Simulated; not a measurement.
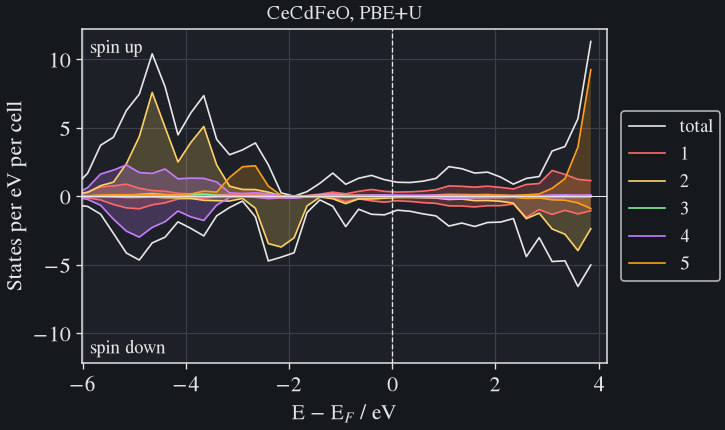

Density of states. Energies are counted from the Fermi level. The partial curves are projected on Löwdin-orthogonalised atomic shells. Spin-down states are drawn negative.

System: CeCdFeO, space group P1 (No. 1), 8 atoms in the cell, a cell with substituted atoms.

DFT with PBE, PAW plane waves, Ueff = 6.67 eV on Ce f; Ueff = 5.01 eV on Fe d, spin-polarised, 5×5×2 k mesh, 420 eV cutoff.

The numbered curves are projections. Which is which? The candidates: Cd 4d, Ce 4f, Ce 5d, Fe 3d, O 2p.

1 is Ce 5d; 2 is Fe 3d; 3 is Cd 4d; 4 is O 2p; 5 is Ce 4f.

Metal or insulator, and how many states lie at the Fermi level?

It is a metal. The density of states at the Fermi level is about 2.3 per eV and cell (mean within 0.25 eV), or 0.29 per atom.

The run may have settled in a state above the lowest, so this need not be the ground state. The structure was built from a prototype or by substitution, so it need not be a known phase. The cell is at 16 GPa in this functional.

Timing: the run behind this (8 atoms in its input) took 4.8 min (wall time) on one thread (processor not recorded). The program was a development build.
